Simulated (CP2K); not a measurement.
# NEXAFS of oxazole from linear-response TDDFT, part 2 of 2

Where do the core excitations of oxazole lie (O K and N K edges), and which settings decide that?

CP2K 2026.2; core excitations of oxazole by linear-response TDDFT with core-valence separation.

So far. Step 2 (Geometry): The optimisation converged. Bond lengths (Å): C1–C2 1.361, C1–N5 1.396, C2–O3 1.381, O3–C4 1.374, C4–N5 1.301, C–H 1.082 to 1.084. Step 4 (GW2X correction, O K edge): Against PBEh(45%) in aug-cc-pVDZ, the leading line moves by +4.56 eV, to 535.23 eV.

### 6. GW2X correction, N K edge

Level of this step: core excitations by linear-response TDDFT with core-valence separation, all-electron GAPW, PBEh(45%), GW2X correction of the core level (CP2K).

Changed: GW2X switched on. The orbitals of the earlier run with this functional and basis are copied in, so most of the SCF is skipped.

File run.inp:

```
&GLOBAL
  PROJECT mol
  RUN_TYPE ENERGY
  PRINT_LEVEL LOW
&END GLOBAL
&FORCE_EVAL
  &DFT
    BASIS_SET_FILE_NAME EMSL_BASIS_SETS
    POTENTIAL_FILE_NAME POTENTIAL
    AUTO_BASIS RI_XAS MEDIUM
    CHARGE 0
    &MGRID
      CUTOFF 300
      REL_CUTOFF 50
      NGRIDS 5
    &END MGRID
    &QS
      METHOD GAPW
    &END QS
    &POISSON
      PERIODIC NONE
      PSOLVER WAVELET
    &END POISSON
    &SCF
      SCF_GUESS RESTART
      EPS_SCF 1.0E-07
      MAX_SCF 60
    &END SCF
    &XC
      &XC_FUNCTIONAL
        &HYB_GGA_XC_PBEH
          _BETA 0.45
        &END HYB_GGA_XC_PBEH
      &END XC_FUNCTIONAL
      &HF
        FRACTION 0.45
        &MEMORY
          MAX_MEMORY 3000
        &END MEMORY
      &END HF
    &END XC
    &XAS_TDP
      &DONOR_STATES
        DEFINE_EXCITED BY_INDEX
        ATOM_LIST 5
        STATE_TYPES 1s
        N_SEARCH 5
        LOCALIZE
      &END DONOR_STATES
      TAMM_DANCOFF T
      N_EXCITED 30
      GRID N 150 200
      &KERNEL
        RI_REGION 3
        &XC_FUNCTIONAL
          &HYB_GGA_XC_PBEH
            _BETA 0.45
          &END HYB_GGA_XC_PBEH
        &END XC_FUNCTIONAL
        &EXACT_EXCHANGE
          FRACTION 0.45
        &END EXACT_EXCHANGE
      &END KERNEL
      &GW2X
      &END GW2X
    &END XAS_TDP
    &LOCALIZE
    &END LOCALIZE
  &END DFT
  &SUBSYS
    &CELL
      ABC 13 13 13
      PERIODIC NONE
    &END CELL
    &TOPOLOGY
      &CENTER_COORDINATES
      &END CENTER_COORDINATES
    &END TOPOLOGY
    &COORD
      C    -0.846753   -0.537654    0.243075
      C    -0.682787    0.744252   -0.183292
      O     0.668034    0.965429   -0.365948
      C     1.242127   -0.235826   -0.025961
      N     0.400520   -1.157495    0.340888
      H    -1.764090   -1.062099    0.486293
      H    -1.339662    1.577327   -0.396980
      H     2.322610   -0.293934   -0.098075
    &END COORD
    &KIND C
      BASIS_SET aug-cc-pVDZ
      POTENTIAL ALL
    &END KIND
    &KIND O
      BASIS_SET aug-cc-pVDZ
      POTENTIAL ALL
    &END KIND
    &KIND N
      BASIS_SET aug-cc-pVDZ
      POTENTIAL ALL
    &END KIND
    &KIND H
      BASIS_SET aug-cc-pVDZ
      POTENTIAL ALL
    &END KIND
  &END SUBSYS
&END FORCE_EVAL
```

Run with:

```sh
> OMP_NUM_THREADS=2 cp2k.psmp -i run.inp -o run.out
```

Numbers of over 12 decimals in the logs are rounded to 6 here.

Output:

```text
 [... SCF ...]
 Total energy:                                              -245.836465
 [...]
  # Start of calculations for donor state of type 1s for atom   5 of kind N
    The following localized MO(s) have been associated with the donor state(s)
    based on the overlap with the components of a minimal STO basis:
                                             Spin   MO index     overlap(sum)
                                                1          2          0.99307
[...]
4                        0.000029
      Final GW2X shift for this donor MO (eV):   5.170280
    Calculations done:
    First singlet XAS excitation energy (eV):                400.777919
    Ionization potentials for XPS (GW2X):                    405.978569
  !===========================================================================!
  !     End of TDDFPT driven X-rays absorption spectroscopy calculations      !
  !===========================================================================!
 ENERGY| Total FORCE_EVAL ( QS ) energy [hartree]           -244.650013
```

Run time: 16 s. Hardware: 2 threads of Arm Neoverse V2, shared host; peak memory 1.5 GiB; 26 s of CPU time.

The closing ENERGY line (-244.650 Ha) differs from the SCF total energy (-245.836 Ha); it is printed after the GW2X step and isn't used here.

Against PBEh(45%) in aug-cc-pVDZ, the leading line moves by +5.17 eV, to 400.78 eV.

```
atom  GW2X shift (eV)  core ionisation energy (eV)  leading line (eV)  term value (eV)
  N5             5.17                       405.98             400.78             5.20
```

### 7. Another functional, O K edge

Changed: functional from PBEh(45%) to BHandHLYP.

File run.inp:

```
&GLOBAL
  PROJECT mol
  RUN_TYPE ENERGY
  PRINT_LEVEL LOW
&END GLOBAL
&FORCE_EVAL
  &DFT
    BASIS_SET_FILE_NAME EMSL_BASIS_SETS
    POTENTIAL_FILE_NAME POTENTIAL
    AUTO_BASIS RI_XAS MEDIUM
    CHARGE 0
    &MGRID
      CUTOFF 300
      REL_CUTOFF 50
      NGRIDS 5
    &END MGRID
    &QS
      METHOD GAPW
    &END QS
    &POISSON
      PERIODIC NONE
      PSOLVER WAVELET
    &END POISSON
    &SCF
      SCF_GUESS ATOMIC
      EPS_SCF 1.0E-07
      MAX_SCF 60
    &END SCF
    &XC
      &XC_FUNCTIONAL
        &HYB_GGA_XC_BHANDHLYP
        &END HYB_GGA_XC_BHANDHLYP
      &END XC_FUNCTIONAL
      &HF
        FRACTION 0.5
        &MEMORY
          MAX_MEMORY 3000
        &END MEMORY
      &END HF
    &END XC
    &XAS_TDP
      &DONOR_STATES
        DEFINE_EXCITED BY_INDEX
        ATOM_LIST 3
        STATE_TYPES 1s
        N_SEARCH 5
        LOCALIZE
      &END DONOR_STATES
      TAMM_DANCOFF T
      N_EXCITED 30
      GRID O 150 200
      &KERNEL
        RI_REGION 3
        &XC_FUNCTIONAL
          &HYB_GGA_XC_BHANDHLYP
          &END HYB_GGA_XC_BHANDHLYP
        &END XC_FUNCTIONAL
        &EXACT_EXCHANGE
          FRACTION 0.5
        &END EXACT_EXCHANGE
      &END KERNEL
    &END XAS_TDP
    &LOCALIZE
    &END LOCALIZE
  &END DFT
  &SUBSYS
    &CELL
      ABC 13 13 13
      PERIODIC NONE
    &END CELL
    &TOPOLOGY
      &CENTER_COORDINATES
      &END CENTER_COORDINATES
    &END TOPOLOGY
    &COORD
      C    -0.846753   -0.537654    0.243075
      C    -0.682787    0.744252   -0.183292
      O     0.668034    0.965429   -0.365948
      C     1.242127   -0.235826   -0.025961
      N     0.400520   -1.157495    0.340888
      H    -1.764090   -1.062099    0.486293
      H    -1.339662    1.577327   -0.396980
      H     2.322610   -0.293934   -0.098075
    &END COORD
    &KIND C
      BASIS_SET aug-cc-pVDZ
      POTENTIAL ALL
    &END KIND
    &KIND O
      BASIS_SET aug-cc-pVDZ
      POTENTIAL ALL
    &END KIND
    &KIND N
      BASIS_SET aug-cc-pVDZ
      POTENTIAL ALL
    &END KIND
    &KIND H
      BASIS_SET aug-cc-pVDZ
      POTENTIAL ALL
    &END KIND
  &END SUBSYS
&END FORCE_EVAL
```

Output:

```text
 [... SCF ...]
 Total energy:                                              -245.959189
 [...]
  # Start of calculations for donor state of type 1s for atom   3 of kind O
    The following localized MO(s) have been associated with the donor state(s)
    based on the overlap with the components of a minimal STO basis:
                                             Spin   MO index     overlap(sum)
                                                1          1          0.99617
    The next best overlap for spin 1 is 0.00000 for MO with index    1
    Mulliken population analysis retricted to the associated MO(s) yields:
                                                  Spin  MO index     charge
                                                     1         1      0.996
    Calculations done:
    First singlet XAS excitation energy (eV):                533.256128
  !===========================================================================!
  !     End of TDDFPT driven X-rays absorption spectroscopy calculations      !
  !===========================================================================!
 ENERGY| Total FORCE_EVAL ( QS ) energy [hartree]           -245.959189
```

Wall time 53 s (2 threads); peak memory 1.5 GiB.

Against PBEh(45%) in aug-cc-pVDZ, the leading line moves by +2.59 eV, to 533.26 eV; the strength of O3's goes from 0.0294 to 0.0306.

### 8. Another basis, O K edge

Changed: basis from aug-cc-pVDZ to aug-pc-1.

File run.inp:

```
&GLOBAL
  PROJECT mol
  RUN_TYPE ENERGY
  PRINT_LEVEL LOW
&END GLOBAL
&FORCE_EVAL
  &DFT
    BASIS_SET_FILE_NAME EMSL_BASIS_SETS
    POTENTIAL_FILE_NAME POTENTIAL
    AUTO_BASIS RI_XAS MEDIUM
    CHARGE 0
    &MGRID
      CUTOFF 300
      REL_CUTOFF 50
      NGRIDS 5
    &END MGRID
    &QS
      METHOD GAPW
    &END QS
    &POISSON
      PERIODIC NONE
      PSOLVER WAVELET
    &END POISSON
    &SCF
      SCF_GUESS ATOMIC
      EPS_SCF 1.0E-07
      MAX_SCF 60
    &END SCF
    &XC
      &XC_FUNCTIONAL
        &HYB_GGA_XC_PBEH
          _BETA 0.45
        &END HYB_GGA_XC_PBEH
      &END XC_FUNCTIONAL
      &HF
        FRACTION 0.45
        &MEMORY
          MAX_MEMORY 3000
        &END MEMORY
      &END HF
    &END XC
    &XAS_TDP
      &DONOR_STATES
        DEFINE_EXCITED BY_INDEX
        ATOM_LIST 3
        STATE_TYPES 1s
        N_SEARCH 5
        LOCALIZE
      &END DONOR_STATES
      TAMM_DANCOFF T
      N_EXCITED 30
      GRID O 150 200
      &KERNEL
        RI_REGION 3
        &XC_FUNCTIONAL
          &HYB_GGA_XC_PBEH
            _BETA 0.45
          &END HYB_GGA_XC_PBEH
        &END XC_FUNCTIONAL
        &EXACT_EXCHANGE
          FRACTION 0.45
        &END EXACT_EXCHANGE
      &END KERNEL
    &END XAS_TDP
    &LOCALIZE
    &END LOCALIZE
  &END DFT
  &SUBSYS
    &CELL
      ABC 13 13 13
      PERIODIC NONE
    &END CELL
    &TOPOLOGY
      &CENTER_COORDINATES
      &END CENTER_COORDINATES
    &END TOPOLOGY
    &COORD
      C    -0.846753   -0.537654    0.243075
      C    -0.682787    0.744252   -0.183292
      O     0.668034    0.965429   -0.365948
      C     1.242127   -0.235826   -0.025961
      N     0.400520   -1.157495    0.340888
      H    -1.764090   -1.062099    0.486293
      H    -1.339662    1.577327   -0.396980
      H     2.322610   -0.293934   -0.098075
    &END COORD
    &KIND C
      BASIS_SET aug-pc-1
      POTENTIAL ALL
    &END KIND
    &KIND O
      BASIS_SET aug-pc-1
      POTENTIAL ALL
    &END KIND
    &KIND N
      BASIS_SET aug-pc-1
      POTENTIAL ALL
    &END KIND
    &KIND H
      BASIS_SET aug-pc-1
      POTENTIAL ALL
    &END KIND
  &END SUBSYS
&END FORCE_EVAL
```

Output:

```text
 [... SCF ...]
 Total energy:                                              -245.764214
 [...]
  # Start of calculations for donor state of type 1s for atom   3 of kind O
    The following localized MO(s) have been associated with the donor state(s)
    based on the overlap with the components of a minimal STO basis:
                                             Spin   MO index     overlap(sum)
                                                1          1          0.99496
    The next best overlap for spin 1 is 0.00000 for MO with index    1
    Mulliken population analysis retricted to the associated MO(s) yields:
                                                  Spin  MO index     charge
                                                     1         1      0.995
    Calculations done:
    First singlet XAS excitation energy (eV):                530.105149
  !===========================================================================!
  !     End of TDDFPT driven X-rays absorption spectroscopy calculations      !
  !===========================================================================!
 ENERGY| Total FORCE_EVAL ( QS ) energy [hartree]           -245.764214
```

The job ended after 49 s (2 threads; peak memory 1.5 GiB; 80 s of CPU time).

Against PBEh(45%) in aug-cc-pVDZ, the leading line moves by -0.56 eV, to 530.11 eV.

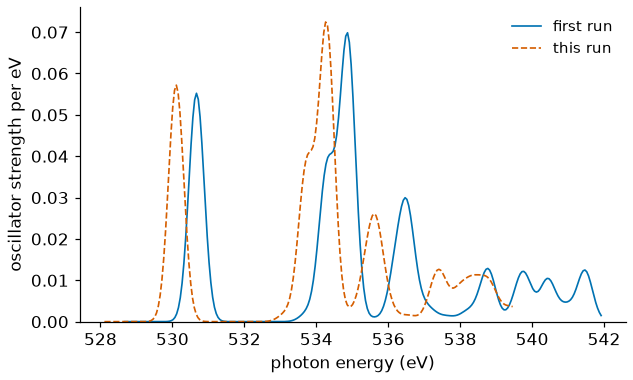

This run beside the first.

### 9. Another basis, N K edge

Changed: basis from aug-cc-pVDZ to pc-2.

File run.inp:

```
&GLOBAL
  PROJECT mol
  RUN_TYPE ENERGY
  PRINT_LEVEL LOW
&END GLOBAL
&FORCE_EVAL
  &DFT
    BASIS_SET_FILE_NAME EMSL_BASIS_SETS
    POTENTIAL_FILE_NAME POTENTIAL
    AUTO_BASIS RI_XAS MEDIUM
    CHARGE 0
    &MGRID
      CUTOFF 300
      REL_CUTOFF 50
      NGRIDS 5
    &END MGRID
    &QS
      METHOD GAPW
    &END QS
    &POISSON
      PERIODIC NONE
      PSOLVER WAVELET
    &END POISSON
    &SCF
      SCF_GUESS ATOMIC
      EPS_SCF 1.0E-07
      MAX_SCF 60
    &END SCF
    &XC
      &XC_FUNCTIONAL
        &HYB_GGA_XC_PBEH
          _BETA 0.45
        &END HYB_GGA_XC_PBEH
      &END XC_FUNCTIONAL
      &HF
        FRACTION 0.45
        &MEMORY
          MAX_MEMORY 3000
        &END MEMORY
      &END HF
    &END XC
    &XAS_TDP
      &DONOR_STATES
        DEFINE_EXCITED BY_INDEX
        ATOM_LIST 5
        STATE_TYPES 1s
        N_SEARCH 5
        LOCALIZE
      &END DONOR_STATES
      TAMM_DANCOFF T
      N_EXCITED 30
      GRID N 150 200
      &KERNEL
        RI_REGION 3
        &XC_FUNCTIONAL
          &HYB_GGA_XC_PBEH
            _BETA 0.45
          &END HYB_GGA_XC_PBEH
        &END XC_FUNCTIONAL
        &EXACT_EXCHANGE
          FRACTION 0.45
        &END EXACT_EXCHANGE
      &END KERNEL
    &END XAS_TDP
    &LOCALIZE
    &END LOCALIZE
  &END DFT
  &SUBSYS
    &CELL
      ABC 13 13 13
      PERIODIC NONE
    &END CELL
    &TOPOLOGY
      &CENTER_COORDINATES
      &END CENTER_COORDINATES
    &END TOPOLOGY
    &COORD
      C    -0.846753   -0.537654    0.243075
      C    -0.682787    0.744252   -0.183292
      O     0.668034    0.965429   -0.365948
      C     1.242127   -0.235826   -0.025961
      N     0.400520   -1.157495    0.340888
      H    -1.764090   -1.062099    0.486293
      H    -1.339662    1.577327   -0.396980
      H     2.322610   -0.293934   -0.098075
    &END COORD
    &KIND C
      BASIS_SET pc-2
      POTENTIAL ALL
    &END KIND
    &KIND O
      BASIS_SET pc-2
      POTENTIAL ALL
    &END KIND
    &KIND N
      BASIS_SET pc-2
      POTENTIAL ALL
    &END KIND
    &KIND H
      BASIS_SET pc-2
      POTENTIAL ALL
    &END KIND
  &END SUBSYS
&END FORCE_EVAL
```

Output:

```text
 [... SCF ...]
 Total energy:                                              -245.895051
 [...]
  # Start of calculations for donor state of type 1s for atom   5 of kind N
    The following localized MO(s) have been associated with the donor state(s)
    based on the overlap with the components of a minimal STO basis:
                                             Spin   MO index     overlap(sum)
                                                1          2          0.99872
    The next best overlap for spin 1 is 0.00000 for MO with index    1
    Mulliken population analysis retricted to the associated MO(s) yields:
                                                  Spin  MO index     charge
                                                     1         2      0.999
    Calculations done:
    First singlet XAS excitation energy (eV):                395.145516
  !===========================================================================!
  !     End of TDDFPT driven X-rays absorption spectroscopy calculations      !
  !===========================================================================!
 ENERGY| Total FORCE_EVAL ( QS ) energy [hartree]           -245.895051
```

Run time: 56 s. Hardware: 2 threads; peak memory 2 GiB.

Against PBEh(45%) in aug-cc-pVDZ, the leading line moves by -0.46 eV, to 395.15 eV; the strength of N5's goes from 0.0503 to 0.0532.

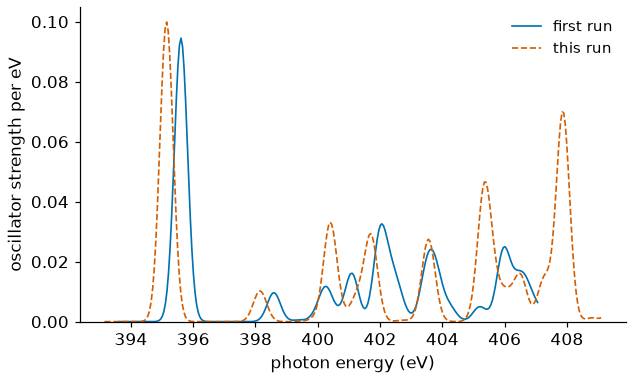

This run beside the first.

### 10. The O K edge level by level

```
           level  exact exchange (%)  O3 (eV)
       PBEh(45%)                  45   530.67
       BHandHLYP                  50   533.26
PBEh(45%) + GW2X                  45   535.23
```

Leading lines.

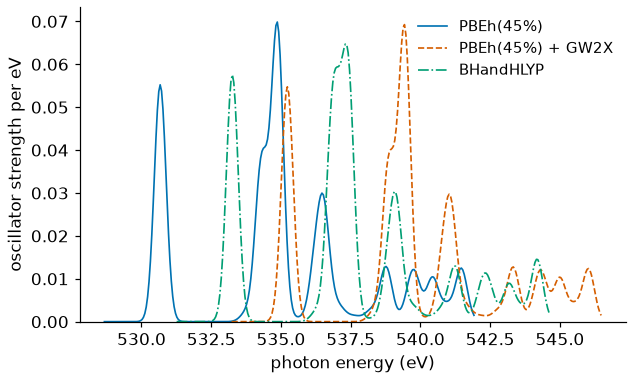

The spectrum at each level.

### 11. The N K edge level by level

```
           level  exact exchange (%)  N5 (eV)
       PBEh(45%)                  45   395.61
PBEh(45%) + GW2X                  45   400.78
```

Leading lines.

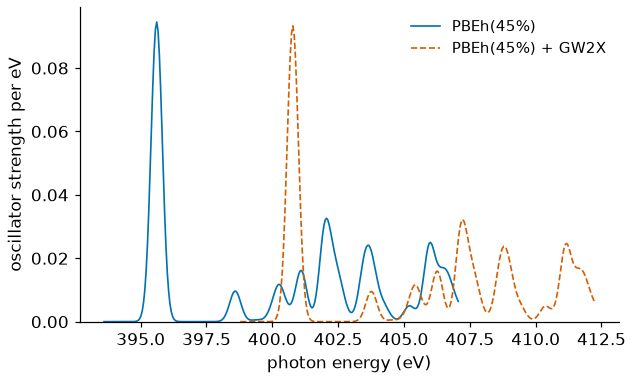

The spectrum at each level.

### 12. Outcome

- O 1s ionisation energy, PBEh(45%) + GW2X: O3 540.05 eV
- N 1s ionisation energy, PBEh(45%) + GW2X: N5 405.98 eV
- O K edge, leading lines, PBEh(45%) + GW2X: O3 535.23 eV
- N K edge, leading lines, PBEh(45%) + GW2X: N5 400.78 eV

At the O K edge the leading line of O3 moves from 530.7 eV (PBEh(45%)) to 533.3 eV (BHandHLYP); with GW2X it lies at 535.2 eV (PBEh(45%)). Lines are vertical, at one geometry, with no vibrational structure. GW2X ionisation energies and lines can be off by 1 to 2 eV either way, and a good line position may hide errors that cancel. These values hold no scalar relativity, about 0.4 eV for O 1s. Rydberg lines, and the discretised continuum above threshold, depend on the basis and the box.

[Banner, clock and machine lines of the logs are left out without a mark of their own.]

[Logs are printed without paths, hosts, clocks, repeated set-up lines and the standing remarks that a program may print on its own settings, such as how far it seeks lower states.]

[Hosts, paths, dates, database ids (printed as entryN), source tags and the programs' standing remarks are cut or masked in the printed files.]
